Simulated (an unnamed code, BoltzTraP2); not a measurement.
# Strain and the band edges of SrCaTe2 (invented, CuAu-ordered zincblende type)

What does a small strain do to the gap and valleys of SrCaTe2 (invented, CuAu-ordered zincblende type)? The cell was relaxed beforehand at this level; its volume lies 9.9 % under that of the starting entry.

Program: the unnamed code. Level of theory: DFT PBE, scalar-relativistic, plane waves, PAW. Results are calculated unless marked as measured.

**1. Set-up**

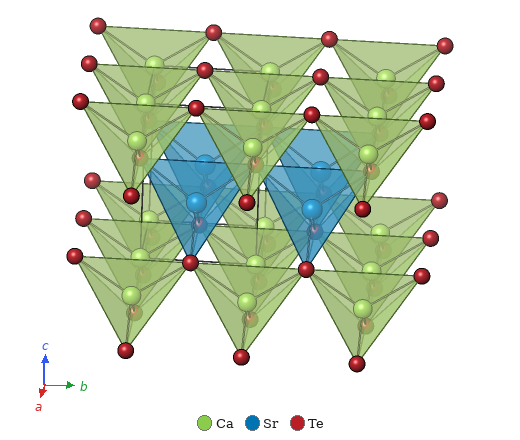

The starting structure, seen slightly off an axis (calcium green, strontium blue, tellurium red). 2×2×1 cells are drawn. Some periodic images of atoms are drawn too.

Coordinates:

```cif
data_structure
_symmetry_space_group_name_H-M 'P-4m2'
_symmetry_Int_Tables_number 115
_cell_length_a 5.1539
_cell_length_b 5.1539
_cell_length_c 7.2761
_cell_angle_alpha 90.000
_cell_angle_beta 90.000
_cell_angle_gamma 90.000
_cell_volume 193.27
loop_
_atom_site_label
_atom_site_type_symbol
_atom_site_symmetry_multiplicity
_atom_site_Wyckoff_symbol
_atom_site_fract_x
_atom_site_fract_y
_atom_site_fract_z
_atom_site_occupancy
Ca1 Ca 1 a 0.00000 0.00000 0.00000 1
Sr1 Sr 1 c 0.50000 0.50000 0.50000 1
Te1 Te 2 g 0.00000 0.50000 0.23338 1
```

**2. Tighter thresholds**

The runs that follow take small differences, which need a base closer to rest than an ordinary relaxation gives.

Contents of input.yaml:

```yaml
crystal:
  lattice:
    - [5.1538828865, 0.0, 0.0]
    - [0.0, 5.1538828865, 0.0]
    - [0.0, 0.0, 7.2760965481]
  atoms:
    - { symbol: Ca, position: [0.0, 0.0, 0.0] }
    - { symbol: Sr, position: [0.5, 0.5, 0.5] }
    - { symbol: Te, position: [0.0, 0.5, 0.2333782353] }
    - { symbol: Te, position: [0.5, 0.0, 0.7666217647] }
kpoints:
  mp_grid: { grid: [6, 6, 4] }
hamiltonian:
  xc: pbe
scf:
  occupations: { method: fixed }
output:
  forces: true
  stress: true
  eigenvalues: true
relax:
  adjacent_minimum: "off"
  f_tol: 0.001
  max_steps: 60
  cell: { stress_tol: 0.01 }
```

Started as:

```
> dft run input.yaml --threads 2 --pin off --max-ram 5120MiB --backend cpu --events-out ev --progress --plain --runs-dir out
```

Numbers of over 12 decimals in the logs are rounded to 6 here.

What it wrote:

```text
Engine: dft, x86_64-unknown-linux-gnu
Pseudopotentials: kind: paw
Pseudopotential: Ca, paw, valence charge 10, recommended cutoff 420 eV (normal), Ca.paw
Pseudopotential: Sr, paw, valence charge 10, recommended cutoff 420 eV (normal), Sr.paw
Pseudopotential: Te, paw, valence charge 16, recommended cutoff 420 eV (normal), Te.paw
Functional definition: PBE
  parameter kappa = 0.804
[...]
F+E_penalty+E_count = -19326.75824613 eV   max|allowed force component| = 5.304e-4 eV/Å   (the final SCF, on the basis selected at the relaxed cell)
  cell:  # Å, volume = 193.2041 Å³
    - [5.153817, 0.0, 0]
    - [0.0, 5.153817, 0.0]
    - [0, 0.0, 7.273749]
  atoms:
    - { symbol: Ca, position: [0, 0.0, 0.0] }
    - { symbol: Sr, position: [0.5, 0.5, 0.5] }
    - { symbol: Te, position: [0, 0.5, 0.233416] }
    - { symbol: Te, position: [0.5, 0.0, 0.766584] }
[key lines of the parts left out:]
SCF converged after 8 iterations
Free energy (F): -19326.758246 eV
Fermi energy:    3.019479 eV
P = ⅓ Tr σ = 0.0002 GPa (0.002 kbar)
```

The job ended after 27 s (2 threads of Intel Xeon Platinum 8488C (Sapphire Rapids), shared host; peak memory 0.55 GiB; 53 s of CPU time).

Little changed from the start: no atom moved by 0.005 Å and no cell edge by 0.1 %.

This step gave:

| Quantity | Value |
| --- | --- |
| free energy | -19326.7582 eV |
| pressure | 1.99e-4 GPa |
| energy per atom | -4831.6896 eV |
| volume per atom | 48.30 Å³ |
| VBM k | -0.5, -0.5, 0 |
| CBM k | 0, 0, 0 |
| gap on the ground-state mesh | 2.761 eV |
| direct gap on the ground-state mesh | 2.885 eV |

**3. Curvature at the band edges**

Central differences along 13 directions give the curvature at each extremum. Two step lengths are used, which the caption names.

Contents of input.yaml:

```yaml
crystal:
  lattice:
    - [5.1538173136, 0.0, 0.0]
    - [0.0, 5.1538173136, 0.0]
    - [0.0, 0.0, 7.2737488473]
  atoms:
    - { symbol: Ca, position: [0.0, 0.0, 0.0] }
    - { symbol: Sr, position: [0.5, 0.5, 0.5] }
    - { symbol: Te, position: [0.0, 0.5, 0.2334156203] }
    - { symbol: Te, position: [0.5, 0.0, 0.7665843797] }
kpoints:
  mp_grid: { grid: [6, 6, 4] }
hamiltonian:
  xc: pbe
scf:
  occupations: { method: gaussian, width: 0.01 }
  n_extra_bands: 10
output:
  eigenvalues: true
  eigenstates:
    kpoints:
      - [0.0, 0.0, 0.0]
      - [0.006562044, 0.0, 0.0]
      - [0.0, 0.006562044, 0.0]
      - [0.0, 0.0, 0.009261225]
      - [0.004640066, 0.004640066, 0.0]
      - [0.004640066, -0.004640066, 0.0]
      - [0.004640066, 0.0, 0.006548675]
      - [0.004640066, 0.0, -0.006548675]
      [... 204 more points cut here ...]
checkpoint:
  read: start.run
  write: ck
  compress: false
  write_wavefunctions: false
  write_every: 100000
```

What it wrote:

```text
Warning: checkpoint.read: basis.xc_grid differs: saved 2, current 1 (points along each axis for each point of the dense box; where the key is left out runs that use forces, runs that use the stress, dielectric runs by a finite field, finite-displacement phonons, runs of phonons.displacement_patterns under a GGA or a meta-GGA, phonons by method: dfpt, dielectric runs by the response, runs on support functions, runs on [...]
[...]
--- Band table (eV; the first three rows and the last of 30) ---
  k-point 0: bands = [... 22 lower, 2.7509, 2.8182, 2.8949, 2.8949, 5.7801, 6.0148, 7.0722, 7.5112, ... 6 higher]
  k-point 1: bands = [... 22 lower, 2.7238, 2.7238, 2.9167, 2.9167, 6.1502, 6.3459, 7.2965, 7.4412, ... 6 higher]
  k-point 2: bands = [... 22 lower, 2.7019, 2.7019, 2.9332, 2.9332, 6.5300, 6.7115, 7.4103, 7.6299, ... 6 higher]
  k-point 29: bands = [... 22 lower, 2.3399, 2.3407, 2.7947, 2.7947, 6.2383, 6.2383, 7.0540, 7.4996, ... 6 higher]
[key lines of the parts left out:]
SCF converged after 3 iterations
Free energy (F): -19326.758313 eV
Fermi energy:    4.399803 eV
```

Elapsed: 47 s, on 2 threads; peak memory 0.94 GiB.

This step gave:

* free energy: -19326.7583 eV
* gap: 2.761 eV
* least direct gap at the extrema: 2.885 eV

Principal masses from central differences at 0.008 and 0.03 1/Å; none where several bands meet, where no mass tensor could be fitted or where the gap at the point is too small for a parabola. Band extrema:

| band | point | k1 | k2 | k3 | valleys in the zone | degeneracy | E - E_VBM (eV) | direct gap there (eV) | m1 (m_e) | m2 (m_e) | m3 (m_e) | DOS mass of one valley (m_e) | conductivity mass (m_e) | non-parabolicity (1/eV) |
| --- | --- | --- | --- | --- | --- | --- | --- | --- | --- | --- | --- | --- | --- | --- |
| conduction | Γ | 0 | 0 | 0 | 1 | 1 | 2.761 | 2.885 | 0.295 | 0.295 | 0.303 | 0.298 | 0.298 | - |
| conduction | M | -0.5 | -0.5 | 0 | 1 | 2 | 3.018 | 3.018 | - | - | - | - | - | - |
| valence | M | -0.5 | -0.5 | 0 | 1 | 1 | 0 | 3.018 | 0.722 | 8.96 | 8.96 | 3.87 | 1.86 | - |
| valence | X | 0 | -0.5 | 0 | 2 | 1 | -0.061 | 4.013 | 8.89 | 13.5 | 42.4 | 17.2 | 14.3 | - |

The refined gap is 2.761 eV, within a few meV of the value on the ground-state mesh. Spin–orbit coupling is left out, and with these heavy atoms it can move the edges and change the masses.

**4. Strained cell: uniform, +0.5 %**

Uniform scaling of the cell gives the volume potentials and the stiffness against it.

The cell differs from the one that the last finished run ended in (a 5.154 → 5.180 Å, b 5.154 → 5.180 Å, c 7.274 → 7.310 Å).

Contents of input.yaml:

```yaml
crystal:
  lattice:
    - [5.1795864002, 0.0, 0.0]
    - [0.0, 5.1795864002, 0.0]
    - [0.0, 0.0, 7.3101175915]
  atoms:
    - { symbol: Ca, position: [0.0, 0.0, 0.0] }
    - { symbol: Sr, position: [0.5, 0.5, 0.5] }
    - { symbol: Te, position: [0.0, 0.5, 0.2334156203] }
    - { symbol: Te, position: [0.5, 0.0, 0.7665843797] }
kpoints:
  mp_grid: { grid: [4, 4, 4] }
hamiltonian:
  xc: pbe
scf:
  occupations: { method: gaussian, width: 0.01 }
  n_extra_bands: 8
output:
  forces: true
  stress: true
  eigenvalues: true
  eigenstates: { kpoints: [[0.0, 0.0, 0.0], [0.5, 0.5, 0.0], [0.5, 0.5, 0.0]] }
  write_potential: true
  volumetric_format: npy
relax:
  adjacent_minimum: "off"
  f_tol: 0.002
  max_steps: 30
```

What it wrote:

```text
[...]
k-point 17: bands = [... 22 lower, 2.2407, 2.2507, 2.6894, 2.6894, 6.1322, 6.1322, 6.9306, 7.3627, ... 4 higher]
--- Relaxed structure (2 steps of the walk, 2 accepted, 0 SCFs on fresh bases) ---
  F+E_penalty+E_count = -19326.75431544 eV   max|allowed force component| = 1.449e-3 eV/Å
  atoms:
    - { symbol: Ca, position: [0, 0.0, 0.0] }
    - { symbol: Sr, position: [0.5, 0.5, 0.5] }
    - { symbol: Te, position: [0, 0.5, 0.233579] }
    - { symbol: Te, position: [0.5, 0.0, 0.766421] }
[key lines of the parts left out:]
SCF converged after 4 iterations
Free energy (F): -19326.754315 eV
Fermi energy:    4.272583 eV
P = ⅓ Tr σ = -0.3345 GPa (-3.345 kbar)
```

Elapsed: 10 s, on 2 threads; peak memory 0.52 GiB; 20 s of CPU time.

No atom moved by 0.005 Å in the relaxation.

A gap read on the k-mesh alone can miss the band edges.

From the run's Fermi level; bands 1 to 26 are filled. Levels at the listed points:

| k1 | k2 | k3 | band 24 (eV) | band 25 (eV) | band 26 (eV) | band 27 (eV) | band 28 (eV) | band 29 (eV) |
| --- | --- | --- | --- | --- | --- | --- | --- | --- |
| 0 | 0 | 0 | -1.553 | -1.481 | -1.481 | 1.364 | 1.641 | 2.668 |
| 0.5 | 0.5 | 0 | -1.54 | -1.54 | -1.364 | 1.663 | 1.663 | 2.448 |
| 0.5 | 0.5 | 0 | -1.54 | -1.54 | -1.364 | 1.663 | 1.663 | 2.448 |

The pressure is -0.33 GPa.

**5. Strained cell: uniform, -0.5 %**

The same strain reversed: the difference of the two runs gives the linear term.

The cell differs from the one that the last finished run ended in (a 5.180 → 5.128 Å, b 5.180 → 5.128 Å, c 7.310 → 7.237 Å).

Changes to input.yaml since step 4:

```diff
@@ -2,5 +2,5 @@
   lattice:
-    - [5.1795864002, 0.0, 0.0]
-    - [0.0, 5.1795864002, 0.0]
-    - [0.0, 0.0, 7.3101175915]
+    - [5.128048227, 0.0, 0.0]
+    - [0.0, 5.128048227, 0.0]
+    - [0.0, 0.0, 7.2373801031]
   atoms:
```

What it wrote:

```text
[...]
Crystal: 4 atoms, lattice volume = 190.321 Å³
Basis set: ecut = 420 eV, 3705 PW (Γ), exchange–correlation on 72×72×100 points (8 copies of the dense FFT grid, shifted against one another)
Bands: 34, of which v1, the nominal top of the filled ones, is band 26 counted from 1 (25 counted from 0)
Symmetry: 8 space group operations
[...]
--- Relaxed structure (3 steps of the walk, 3 accepted, 0 SCFs on fresh bases) ---
  F+E_penalty+E_count = -19326.75419166 eV   max|allowed force component| = 5.212e-6 eV/Å
  atoms:
    - { symbol: Ca, position: [0, 0.0, 0.0] }
    - { symbol: Sr, position: [0.500000, 0.500000, 0.500000] }
    - { symbol: Te, position: [0, 0.500000, 0.233263] }
    - { symbol: Te, position: [0.500000, 0.0, 0.766737] }
[key lines of the parts left out:]
SCF converged after 3 iterations
Free energy (F): -19326.754192 eV
Fermi energy:    4.530499 eV
P = ⅓ Tr σ = 0.3590 GPa (3.590 kbar)
```

It took 13 s on 2 threads; peak memory 0.52 GiB.

Hardly anything moved in the relaxation; the energy changed by under 0.2 meV an atom.

From the run's Fermi level; bands 1 to 26 are filled. Levels at the listed points:

| k1 | k2 | k3 | band 24 (eV) | band 25 (eV) | band 26 (eV) | band 27 (eV) | band 28 (eV) | band 29 (eV) |
| --- | --- | --- | --- | --- | --- | --- | --- | --- |
| 0 | 0 | 0 | -1.611 | -1.529 | -1.529 | 1.397 | 1.588 | 2.676 |
| 0.5 | 0.5 | 0 | -1.583 | -1.583 | -1.397 | 1.613 | 1.613 | 2.437 |
| 0.5 | 0.5 | 0 | -1.583 | -1.583 | -1.397 | 1.613 | 1.613 | 2.437 |

The pressure is 0.36 GPa.

**6. Strained cell: along x, +0.5 %**

A stretch along x gives the potentials and stresses for that axis.

The cell differs from the one that the last finished run ended in (a 5.128 → 5.180 Å, b 5.128 → 5.154 Å, c 7.237 → 7.274 Å).

Changes to input.yaml since step 5:

```diff
@@ -2,5 +2,5 @@
   lattice:
-    - [5.128048227, 0.0, 0.0]
-    - [0.0, 5.128048227, 0.0]
-    - [0.0, 0.0, 7.2373801031]
+    - [5.1795864002, 0.0, 0.0]
+    - [0.0, 5.1538173136, 0.0]
+    - [0.0, 0.0, 7.2737488473]
   atoms:
```

What it wrote:

```text
[...]
Crystal: 4 atoms, lattice volume = 194.170 Å³
Basis set: ecut = 420 eV, 3793 PW (Γ), exchange–correlation on 72×72×100 points (8 copies of the dense FFT grid, shifted against one another)
Bands: 34, of which v1, the nominal top of the filled ones, is band 26 counted from 1 (25 counted from 0)
Symmetry: 4 space group operations
[...]
k-point 26: bands = [... 22 lower, 2.3077, 2.3101, 2.7602, 2.7618, 6.2052, 6.2056, 7.0104, 7.4535, ... 4 higher]
--- Relaxed structure (3 steps of the walk, 3 accepted, 0 SCFs on fresh bases) ---
  F+E_penalty+E_count = -19326.75697554 eV   max|allowed force component| = 1.433e-3 eV/Å
  atoms:
    - { symbol: Ca, position: [0, 0, -0.000505414] }
    - { symbol: Sr, position: [0.500000, 0.5, 0.499455] }
    - { symbol: Te, position: [0, 0.5, 0.233898] }
    - { symbol: Te, position: [0.500000, 0, 0.767152] }
[key lines of the parts left out:]
SCF converged after 2 iterations
Free energy (F): -19326.756976 eV
Fermi energy:    4.358235 eV
P = ⅓ Tr σ = -0.1141 GPa (-1.141 kbar)
```

Elapsed: 20 s, on 2 threads; peak memory 0.55 GiB; 39 s of CPU time.

No atom moved by 0.005 Å in the relaxation.

From the run's Fermi level; bands 1 to 26 are filled. Levels at the listed points:

| k1 | k2 | k3 | band 24 (eV) | band 25 (eV) | band 26 (eV) | band 27 (eV) | band 28 (eV) | band 29 (eV) |
| --- | --- | --- | --- | --- | --- | --- | --- | --- |
| 0 | 0 | 0 | -1.571 | -1.51 | -1.489 | 1.374 | 1.625 | 2.67 |
| 0.5 | 0.5 | 0 | -1.553 | -1.553 | -1.374 | 1.643 | 1.646 | 2.443 |
| 0.5 | 0.5 | 0 | -1.553 | -1.553 | -1.374 | 1.643 | 1.646 | 2.443 |

**7. Strained cell: along x, -0.5 %**

The opposite sign, so that central differences cancel the even orders.

The cell differs from the one that the last finished run ended in (a 5.180 → 5.128 Å).

Changes to input.yaml since step 6:

```diff
@@ -2,3 +2,3 @@
   lattice:
-    - [5.1795864002, 0.0, 0.0]
+    - [5.128048227, 0.0, 0.0]
     - [0.0, 5.1538173136, 0.0]
```

What it wrote:

```text
[...]
Crystal: 4 atoms, lattice volume = 192.238 Å³
Basis set: ecut = 420 eV, 3761 PW (Γ), exchange–correlation on 72×72×100 points (8 copies of the dense FFT grid, shifted against one another)
Bands: 34, of which v1, the nominal top of the filled ones, is band 26 counted from 1 (25 counted from 0)
Symmetry: 4 space group operations
[...]
k-point 26: bands = [... 22 lower, 2.3717, 2.3741, 2.8288, 2.8303, 6.2719, 6.2724, 7.0978, 7.5469, ... 4 higher]
--- Relaxed structure (3 steps of the walk, 3 accepted, 0 SCFs on fresh bases) ---
  F+E_penalty+E_count = -19326.75689410 eV   max|allowed force component| = 1.530e-3 eV/Å
  atoms:
    - { symbol: Ca, position: [0, 0, 0.000531556] }
    - { symbol: Sr, position: [0.5, 0.500000, 0.500568] }
    - { symbol: Te, position: [0, 0.500000, 0.232861] }
    - { symbol: Te, position: [0.5, 0, 0.766040] }
[key lines of the parts left out:]
SCF converged after 2 iterations
Free energy (F): -19326.756894 eV
Fermi energy:    4.442530 eV
P = ⅓ Tr σ = 0.1177 GPa (1.177 kbar)
```

It took 20 s on 2 threads; peak memory 0.55 GiB; 38 s of CPU time.

No atom moved by 0.005 Å in the relaxation.

From the run's Fermi level; bands 1 to 26 are filled. Levels at the listed points:

| k1 | k2 | k3 | band 24 (eV) | band 25 (eV) | band 26 (eV) | band 27 (eV) | band 28 (eV) | band 29 (eV) |
| --- | --- | --- | --- | --- | --- | --- | --- | --- |
| 0 | 0 | 0 | -1.592 | -1.52 | -1.498 | 1.387 | 1.605 | 2.675 |
| 0.5 | 0.5 | 0 | -1.571 | -1.57 | -1.387 | 1.63 | 1.633 | 2.442 |
| 0.5 | 0.5 | 0 | -1.571 | -1.57 | -1.387 | 1.63 | 1.633 | 2.442 |

**8. Strained cell: along z, +0.5 %**

A stretch along z gives the potentials and stresses for that axis.

The cell differs from the one that the last finished run ended in (a 5.128 → 5.154 Å, c 7.274 → 7.310 Å).

Changes to input.yaml since step 7:

```diff
@@ -2,5 +2,5 @@
   lattice:
-    - [5.128048227, 0.0, 0.0]
+    - [5.1538173136, 0.0, 0.0]
     - [0.0, 5.1538173136, 0.0]
-    - [0.0, 0.0, 7.2737488473]
+    - [0.0, 0.0, 7.3101175915]
   atoms:
```

What it wrote:

```text
[...]
Crystal: 4 atoms, lattice volume = 194.170 Å³
Basis set: ecut = 420 eV, 3785 PW (Γ), exchange–correlation on 72×72×100 points (8 copies of the dense FFT grid, shifted against one another)
Bands: 34, of which v1, the nominal top of the filled ones, is band 26 counted from 1 (25 counted from 0)
Symmetry: 8 space group operations
[...]
k-point 17: bands = [... 22 lower, 2.3046, 2.3131, 2.7568, 2.7568, 6.1984, 6.1984, 7.0171, 7.4550, ... 4 higher]
--- Relaxed structure (2 steps of the walk, 2 accepted, 0 SCFs on fresh bases) ---
  F+E_penalty+E_count = -19326.75694400 eV   max|allowed force component| = 1.947e-3 eV/Å
  atoms:
    - { symbol: Ca, position: [0, 0, 0] }
    - { symbol: Sr, position: [0.5, 0.5, 0.500000] }
    - { symbol: Te, position: [0, 0.5, 0.233618] }
    - { symbol: Te, position: [0.5, 0, 0.766382] }
[key lines of the parts left out:]
SCF converged after 4 iterations
Free energy (F): -19326.756944 eV
Fermi energy:    4.355765 eV
P = ⅓ Tr σ = -0.1127 GPa (-1.127 kbar)
```

Wall time 10 s (2 threads); peak memory 0.52 GiB; 20 s of CPU time.

(Continued in part 2 of 2.)

[Launcher and loader lines and one remark on files are left out of these logs.]

[Logs are printed without paths, hosts, clocks, repeated set-up lines and the standing remarks that a program may print on its own settings, such as how far it seeks lower states.]

[Hosts, paths, dates, database ids (printed as entryN), source tags and the programs' standing remarks are cut or masked in the printed files.]
